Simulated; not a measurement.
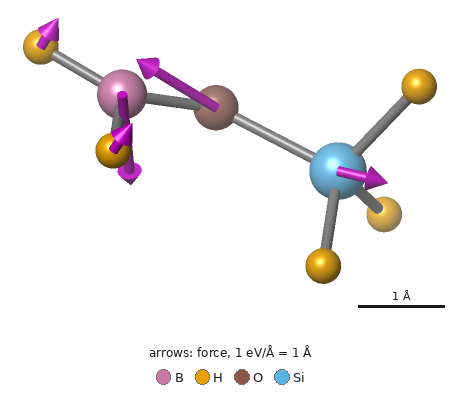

Starting geometry of BSiH₅O with the computed forces as purple arrows. The picture is a ball-and-stick view, seen from a free direction.

It is one of the separated products of a reaction.

These are results of RKS PBE0-D4/def2-TZVP, not measurements. Set-up: force threshold 0.005 eV/Å; at most 200 steps.

### Is this structure relaxed? If not, where do the atoms go?

It isn't relaxed: the largest force vector, on the B atom, is 1.51 eV/Å. The final displacements have little in common with the starting forces (cosine between the two patterns 0.17). After 9 accepted moves (11 points after the start) the energy has fallen by 8.77 kJ/mol. Largest force component: 1.2 eV/Å at the start, 0.0048 eV/Å at the end. The line search rejected the trial steps at points 1, 9 of the run, counted from 0. The forces were under the threshold at step 8 (counted from 0), but the run went on from there. The atom that moves furthest after the best rigid fit is an H atom (0.34 Å). By element the largest moves are H 0.34 Å, O 0.22 Å, B 0.11 Å, Si 0.07 Å. Near-neighbour distances that change, for instance: B–O 1.371 → 1.346 Å, O–Si 1.644 → 1.658 Å, H–Si 1.490 → 1.482 Å. Among the angles between lasting bonds that change: B–O–Si 129.8° → 132.3°. Among other motions, groups turn about O–Si by about 30°.

Cost: the PBE0-D4/def2-TZVP relaxation behind this (8 atoms in its input) took 20 s on 3 threads of Intel Xeon at 2.3 GHz. The command was `dft run in.yaml --threads 3 --pin off --events-out ev --progress --plain --max-ram 6092MiB`. The host was shared with other jobs. The program was a development build.
